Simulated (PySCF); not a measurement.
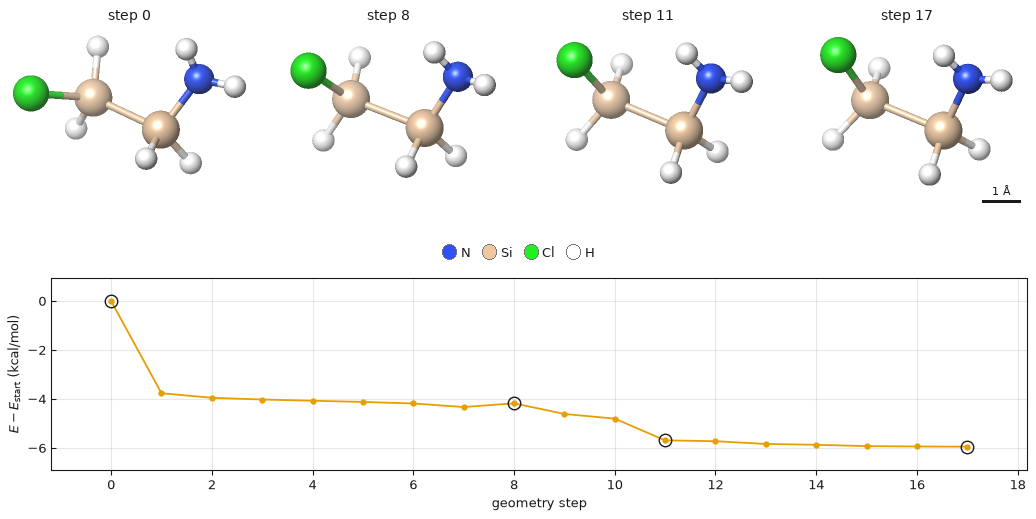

Frames of a relaxation of Si₂NH₆Cl, marked on the history of the run. The picture is a ball-and-stick view, seen at a tilt.

The start comes from GFN2-xTB. Its atoms were then displaced at random by about 0.01 Å.

Method: PBE0-D3(BJ)/def2-SVP geometry optimisation, gas phase in PySCF 2.14.0, density-fitted response routines. 

Describe the path.

The Cl atom moves most after the best rigid fit: 1.32 Å. By element the largest moves are Cl 1.32 Å, H 0.95 Å, N 0.37 Å, Si 0.25 Å. Near-neighbour distances that change, for instance: Si–Si 2.293 → 2.343 Å, H–Si 1.459 → 1.496 Å, H–N 0.983 → 1.015 Å, Cl–Si 2.070 → 2.095 Å. Bond angles that change, for instance: Si–Si–Cl 111.7° → 104.2°, N–Si–H 104.5° → 109.9°, Cl–Si–H 102.9° → 107.6°. Among other motions, groups turn about Si–Si by about 60°. Over 17 geometry steps the energy falls by 5.94 kcal/mol. From step 0 to 8: the Cl atom moves most (0.84 Å), energy −4.18 kcal/mol. From step 8 to 11: the Cl atom moves most (0.33 Å), energy −1.51 kcal/mol. From step 11 to 17: the Cl atom moves most (0.18 Å), energy −0.26 kcal/mol.

| step | E − E(0), kcal/mol |
| --- | --- |
| 0 | 0.00 |
| 1 | -3.76 |
| 2 | -3.95 |
| 3 | -4.02 |
| 4 | -4.07 |
| 5 | -4.12 |
| 6 | -4.18 |
| 7 | -4.33 |
| 8 | -4.18 |
| 9 | -4.61 |
| 10 | -4.80 |
| 11 | -5.69 |
| 12 | -5.72 |
| 13 | -5.83 |
| 14 | -5.87 |
| 15 | -5.92 |
| 16 | -5.94 |
| 17 | -5.94 |

The PBE0-D3(BJ)/def2-SVP geometry optimisation behind this (10 atoms in its input) took 92 s on one thread of Arm Neoverse N1, with a peak memory of 0.42 GiB. The host was shared, so the time is rough.
